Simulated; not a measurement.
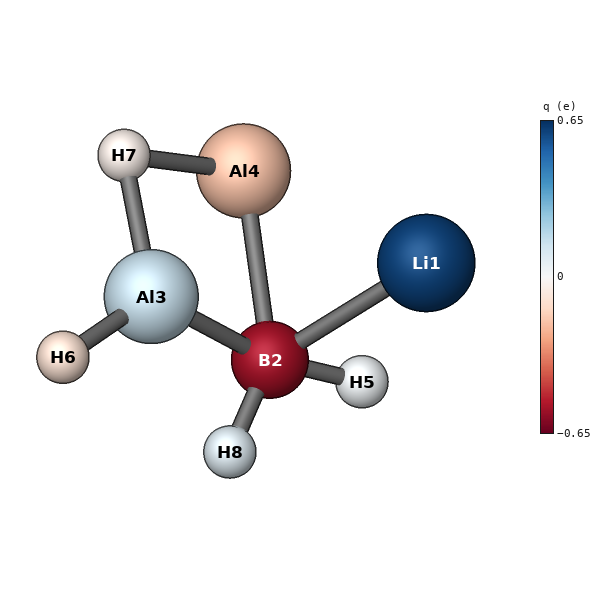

Atoms are coloured by their Mulliken charges. The geometry was computed by an optimisation with PBE0-D4/def2-TZVP. No frequency run is at hand to confirm it as a minimum. Level of theory: RKS PBE0-D4/def2-TZVP.

Which atom carries the highest charge (most positive or least negative)?

Answer. Li1 (0.60 e).

And the lowest?

Answer. B2 (−0.54 e).

List the Mulliken charges.

```csv
atom,value (e)
Li1,0.60
B2,−0.54
Al3,0.15
Al4,−0.18
H5,0.03
H6,−0.09
H7,−0.04
H8,0.08
```

Mulliken values depend strongly on the basis set and can even reverse the polarity of a bond.

Timing: a run of the PBE0-D4/def2-TZVP calculation behind this (8 atoms in its input) took 33 s of wall time on 2 threads of Intel Xeon Platinum 8259CL. The host was shared, so the time is rough. The program was a development build.
